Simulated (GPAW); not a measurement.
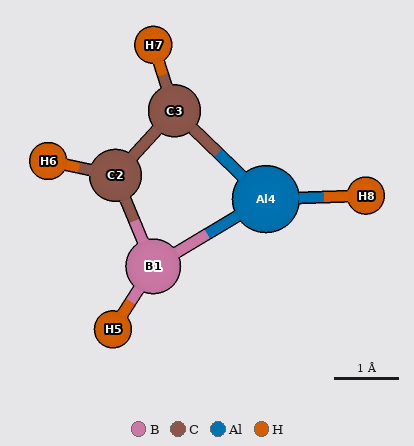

Figure 1. The input geometry (ball-and-stick view, seen on its broad side; atoms are numbered from 1 in the order of the input). Sticks mark near contacts. Bond lengths as drawn: Al–B 2.06 Å, Al–C 2.01 Å, Al–H 1.58 Å, B–C 1.55 Å, B–H 1.17 Å, C–C 1.37 Å and C–H 1.09 Å.

# Run report: C₂H₄AlB, property calculation

C₂H₄AlB, computed with RPBE/real-space grid, scalar-relativistic datasets (GPAW 26.7.0).

The geometry comes from this level: GFN2-xTB.

The input (mol.py):
```python
import numpy as np
from ase.io import read
from ase.units import Debye
from gpaw import GPAW

# Geometry
mol = read('mol.xyz')
mol.center(vacuum=4.5)

# Ground state
calc = GPAW(mode='fd', h=0.18, xc='RPBE', maxiter=100, symmetry='off', txt='mol.txt')
mol.calc = calc

energy = mol.get_potential_energy()
print(f'Energy = {energy:.5f} eV')
forces = mol.get_forces()
print('Forces (eV/Ang)')
for symbol, f in zip(mol.symbols, forces):
    print(f'{symbol:2} {f[0]:9.4f} {f[1]:9.4f} {f[2]:9.4f}')
dipole = mol.get_dipole_moment() / Debye
print(f'Dipole                  {np.linalg.norm(dipole):.3f} D')
homo, lumo = calc.get_homo_lumo()
print(f'HOMO = {homo:.3f} eV')
print(f'LUMO = {lumo:.3f} eV')
print(f'Gap: {lumo - homo:.3f} eV')
```

File mol.xyz:
```
8

B     -1.055360     0.695260    -0.340950
C      0.437820     0.822280     0.067470
C      1.061740    -0.370450     0.321890
Al    -0.666160    -1.311820    -0.097740
H     -1.750930     1.599690    -0.601180
H      0.984710     1.757970     0.157870
H      2.112220    -0.371750     0.615370
H     -1.124040    -2.821180    -0.122720
```

Run on 1 thread of Arm Neoverse V2, 24 GiB of memory available, shared host.

Command:
```bash
python mol.py
```

The program's output:
```
Energy = -37.55340 eV
Forces (eV/Ang)
B     0.3256   -0.0553    0.0730
C    -0.2598    0.6167   -0.1065
C    -0.4111   -0.7793   -0.0719
Al    0.4403   -0.1974    0.1413
H    -0.5168    0.5120   -0.1744
H     0.2674    0.5601    0.0361
H     0.2408   -0.2242    0.0807
H    -0.0656   -0.4480    0.0092
Dipole                  0.960 D
HOMO = -5.658 eV
LUMO = -3.145 eV
Gap: 2.513 eV
```

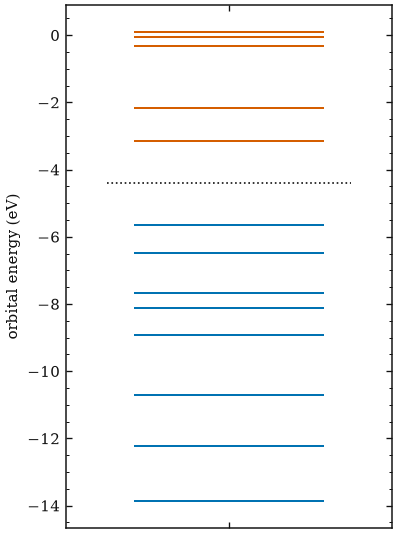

Figure 2. Orbital energies near the frontier; the dotted line parts filled from empty levels, and levels within 0.02 eV of each other stand side by side. Highest filled −5.66 eV, lowest empty −3.14 eV, 2.52 eV apart.

Key numbers:

- outcome: converged
- energy relative to the program's reference atoms: −37.5534 eV
- largest force: 0.884 eV/Å
- HOMO: −5.66 eV
- LUMO: −3.14 eV
- dipole moment: 0.96 D
- wall time: 21 s
- peak memory: 0.77 GiB
